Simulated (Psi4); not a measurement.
# OsO4 (osmium tetroxide): PBE0/def2-SVP (core potential)

What is the vertical singlet–triplet gap of OsO4 (osmium tetroxide) at PBE0/def2-SVP (core potential)? 

Program for the calculation: Psi4 1.11.

### Step 1. The system as given

OsO4 has 5 atoms, charge 0, and is taken as a singlet. As SMILES, `[O]=[Os](=[O])(=[O])=[O]`. The coordinates come from a PBE0-D4/def2-TZVP relaxation.

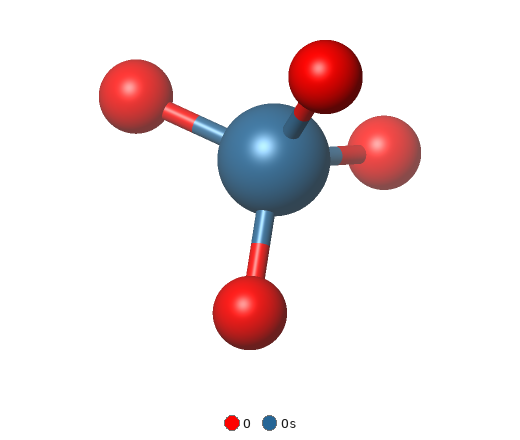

Viewed from a chosen angle; oxygen red, osmium blue.

### Step 2. A single-point energy at PBE0/def2-SVP (core potential)

The input, calc.in:

```
memory 2200 mb

molecule {
  0 1
  O     -0.891820    -0.135090     1.429830
  Os     0.000000     0.000000     0.000000
  O      1.432030    -0.887020     0.143110
  O     -0.909910    -0.603230    -1.290800
  O      0.369690     1.625340    -0.282130
  symmetry c1
}

set {
  basis def2-SVP
  puream true
  e_convergence 1e-09
  d_convergence 1e-08
  scf_type pk
  dft_radial_points 99
  dft_spherical_points 590
}

energy_value, wavefunction = energy("pbe0", return_wfn=True)
oeprop(wavefunction, "LOWDIN_CHARGES", "WIBERG_LOWDIN_INDICES", "MULLIKEN_CHARGES")
print_variables()
```

On the command line:

```bash
$ psi4 -i calc.in -o calc.out -n 1
```

calc.out, cut to the lines that bear on the results:

```text
[...]
    !!!  WARNING: ECP capability is in beta. Please check occupations closely.  !!!
[...]
  Running in c1 symmetry.
[...]
  Nuclear repulsion =  233.872237542122008
[...]
  Multiplicity = 1
[...]
  Nalpha       = 24
  Nbeta        = 24
[...]
    Number of basis functions: 88
[...]
   @RKS iter   1:  -389.29727992414320    6.37693e-01   2.31996e-02 ADIIS/DIIS
[...]
   @RKS iter  14:  -391.01226642295785   -1.50635e-11   9.17965e-09 DIIS
[...]
    Orbital Energies [Eh]
    ---------------------
    Doubly Occupied:
       1A    -19.308170     2A    -19.308050     3A    -19.308049
       4A    -19.308049     5A     -3.748337     6A     -2.171258
       7A     -2.171257     8A     -2.171257     9A     -1.050561
      10A     -1.024767    11A     -1.024766    12A     -1.024765
      13A     -0.572278    14A     -0.572278    15A     -0.561072
      16A     -0.561072    17A     -0.561071    18A     -0.469959
      19A     -0.410957    20A     -0.410956    21A     -0.410956
      22A     -0.390487    23A     -0.390486    24A     -0.390486
[...]
  @RKS Final Energy:  -391.01226642295785
   => Energetics <=
    Nuclear Repulsion Energy =            233.8722375421220079
    One-Electron Energy =               -1031.7044555247148310
    Two-Electron Energy =                 439.7954295246163383
    DFT Exchange-Correlation Energy =     -32.9754779649813585
    Empirical Dispersion Energy =           0.0000000000000000
    VV10 Nonlocal Energy =                  0.0000000000000000
    Total Energy =                       -391.0122664229578504
[...]
 Multipole Moments:
 ------------------------------------------------------------------------------------
     Multipole            Electronic (a.u.)      Nuclear  (a.u.)        Total (a.u.)
 ------------------------------------------------------------------------------------
 L = 1.  Multiply by 2.5417464519 to convert [e a0] to [Debye]
 Dipole X            :          0.0001002           -0.0000945            0.0000057
 Dipole Y            :         -0.0000016            0.0000000           -0.0000016
 Dipole Z            :         -0.0001068            0.0000945           -0.0000123
 Magnitude           :                                                    0.0000136
[...]
  Mulliken Charges: (a.u.)
   Center  Symbol    Alpha    Beta     Spin     Total
       1     O     4.17190  4.17190  0.00000 -0.34380
       2    OS     7.31240  7.31240  0.00000  1.37521
       3     O     4.17190  4.17190  0.00000 -0.34380
       4     O     4.17190  4.17190  0.00000 -0.34380
       5     O     4.17190  4.17190  0.00000 -0.34380
   Total alpha = 24.00000, Total beta = 24.00000, Total charge =  0.00000
  Lowdin Charges: (a.u.)
   Center  Symbol    Alpha    Beta     Spin     Total
       1     O     4.05837  4.05837  0.00000 -0.11674
[...]
```

Wall time 9 s (1 thread of Intel Xeon 6975P-C (Granite Rapids), shared host); peak memory 0.9 GiB.

### Step 3. The triplet: energy and forces at UPBE0/def2-SVP (core potential)

The input, o4os.xyz:

```xyz
5
O4Os
O     -0.891820    -0.135090     1.429830
Os     0.000000     0.000000     0.000000
O      1.432030    -0.887020     0.143110
O     -0.909910    -0.603230    -1.290800
O      0.369690     1.625340    -0.282130
```

The input, calc.py:

```python
import psi4

psi4.set_memory('2200 MB')
psi4.set_num_threads(1)
psi4.core.set_output_file('psi4.out', False)

with open('o4os.xyz') as f:
    atoms = ''.join(f.readlines()[2:])
molecule = psi4.geometry('0 3\n' + atoms + 'symmetry c1\nno_reorient\nno_com')

options = {'reference': 'uks', 'puream': True, 'e_convergence': 1e-09, 'd_convergence': 1e-08, 'scf_type': 'pk', 'dft_radial_points': 99, 'dft_spherical_points': 590, 'maxiter': 100}
psi4.set_options(options)

result, w = psi4.gradient("pbe0/def2-SVP", molecule=molecule, return_wfn=True)
print('gradient / Eh bohr^-1')
print(result.np.round(6))
print(f'energy = {w.energy():.10f} Eh')
for k, v in sorted(psi4.core.scalar_variables().items()):
    print(f'{k:45s} {v:18.10f}')
```

On the command line:

```bash
$ python calc.py
```

psi4.out, cut to the lines that bear on the results:

```text
[...]
    !!!  WARNING: ECP capability is in beta. Please check occupations closely.  !!!
[...]
  Running in c1 symmetry.
[...]
  Nuclear repulsion =  233.872237542122008
[...]
  Multiplicity = 3
[...]
  Nalpha       = 25
  Nbeta        = 23
[...]
    Number of basis functions: 88
[...]
 WARNING: Atomic UHF is not converging! Try casting from a smaller basis or call Rob at CCMST.
   -------------------------
[...]
   @UKS iter   1:  -389.61798975702163    3.20992e-01   1.97615e-02 DIIS/ADIIS
[...]
   @UKS iter  36:  -390.88211336499865   -5.34328e-12   4.61880e-09 DIIS
[...]
   @S^2 Observed:                2.019540290E+00
[...]
  @UKS Final Energy:  -390.88211336499865
   => Energetics <=
    Nuclear Repulsion Energy =            233.8722375421220079
    One-Electron Energy =               -1032.1088509302805960
    Two-Electron Energy =                 440.4036339779746640
    DFT Exchange-Correlation Energy =     -33.0491339548146712
    Empirical Dispersion Energy =           0.0000000000000000
    VV10 Nonlocal Energy =                  0.0000000000000000
    Total Energy =                       -390.8821133649986450
[...]
 Multipole Moments:
 ------------------------------------------------------------------------------------
     Multipole            Electronic (a.u.)      Nuclear  (a.u.)        Total (a.u.)
 ------------------------------------------------------------------------------------
 L = 1.  Multiply by 2.5417464519 to convert [e a0] to [Debye]
 Dipole X            :         -0.1297718           -0.0001512           -0.1299230
 Dipole Y            :          0.2458455            0.0000000            0.2458455
 Dipole Z            :         -0.3784749            0.0001512           -0.3783237
 Magnitude           :                                                    0.4695198
[...]
  -Total Gradient:
     Atom            X                  Y                   Z
    ------   -----------------  -----------------  -----------------
       1        0.025746168391    -0.008083454697    -0.014756311501
       2       -0.041742403084     0.078979582294    -0.121548493026
       3       -0.026032446326     0.008669580403     0.013905056994
       4        0.061406539559     0.030566684562     0.093042679254
       5       -0.019379687476    -0.110115644898     0.029341781465
[...]
```

The script printed:

```text
gradient / Eh bohr^-1
[[ 0.025746 -0.008083 -0.014756]
 [-0.041742  0.07898  -0.121548]
 [-0.026032  0.00867   0.013905]
 [ 0.061407  0.030567  0.093043]
 [-0.01938  -0.110116  0.029342]]
energy = -390.8821133650 Eh
CURRENT ENERGY                                   -390.8821133650
CURRENT REFERENCE ENERGY                         -390.8821133650
DD SOLVATION ENERGY                                 0.0000000000
DFT FUNCTIONAL TOTAL ENERGY                      -390.8821133650
DFT TOTAL ENERGY                                 -390.8821133650
DFT VV10 ENERGY                                     0.0000000000
DFT XC ENERGY                                     -33.0491339548
GRID ELECTRONS ALPHA                               24.9999996539
GRID ELECTRONS BETA                                22.9999995859
GRID ELECTRONS TOTAL                               47.9999992398
NUCLEAR REPULSION ENERGY                          233.8722375421
ONE-ELECTRON ENERGY                             -1032.1088509303
PCM POLARIZATION ENERGY                             0.0000000000
PE ENERGY                                           0.0000000000
SCF ITERATION ENERGY                             -390.8821133650
SCF ITERATIONS                                     36.0000000000
SCF TOTAL ENERGY                                 -390.8821133650
TWO-ELECTRON ENERGY                               440.4036339780
XC GRID RADIAL POINTS                              99.0000000000
XC GRID SPHERICAL POINTS                          590.0000000000
XC GRID TOTAL POINTS                           281165.0000000000
```

Wall time 31 s (1 thread of Intel Xeon 6975P-C (Granite Rapids), shared host); peak memory 0.9 GiB.

### Step 4. Outcome

At PBE0/def2-SVP (core potential):

| quantity | value |
| --- | --- |
| singlet: total energy | -391.01227 Eh |
| singlet: dipole moment | 0.00 D |
| singlet: HOMO energy | -10.63 eV |
| singlet: LUMO energy | -4.26 eV |
| singlet: HOMO–LUMO gap | 6.37 eV |
| triplet: total energy | -390.88211 Eh |
| triplet: dipole moment | 1.19 D |
| triplet: HOMO energy (highest over α and β) | -6.72 eV |
| triplet: ⟨S²⟩ | 2.020 |
| triplet: largest force on an atom | 7.757 eV/Å |
| vertical energy of the triplet above the singlet | 3.542 eV |

At this shape the triplet lies 3.54 eV (342 kJ/mol) above the singlet. Mulliken charges (singlet) run from -0.34 on O1 to +1.38 on Os2; they depend strongly on the basis.
